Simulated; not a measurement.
# Band structure of 2H-WSeTe bilayer, like faces together

2H-WSeTe bilayer, like faces together, a = 3.396 Å in the plane. These bands were calculated with the PBE functional (a plane-wave cutoff of 420 eV and 18 × 18 × 1 k-points). Zero is the top of the valence band.

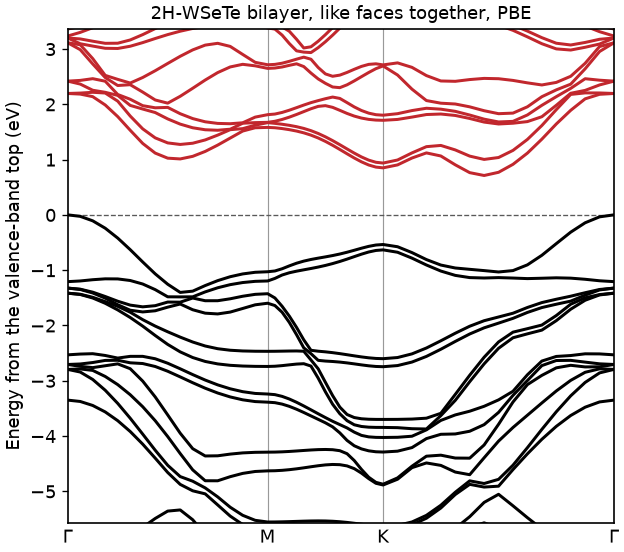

Along this path the valence-band top lies at Γ and the conduction-band bottom between K and Γ (about 44 % of the way from K). That makes an indirect gap of 0.71 eV. Vertical transitions start at 1.39 eV, at K. Spin–orbit coupling is left out.

| point | highest filled (eV) | lowest empty (eV) | difference (eV) |
| --- | --- | --- | --- |
| Γ | 0.00 | 2.20 | 2.20 |
| M | −1.03 | 1.58 | 2.61 |
| K | −0.54 | 0.85 | 1.39 |

Cost of the run (SCF, bands and DOS, PBE-D3(BJ), TeWSe, 6 atoms, k-mesh 18×18×1, cutoff 420 eV): 29 s of wall time on 4 threads of Intel Xeon Platinum 8559C (Emerald Rapids), shared host.
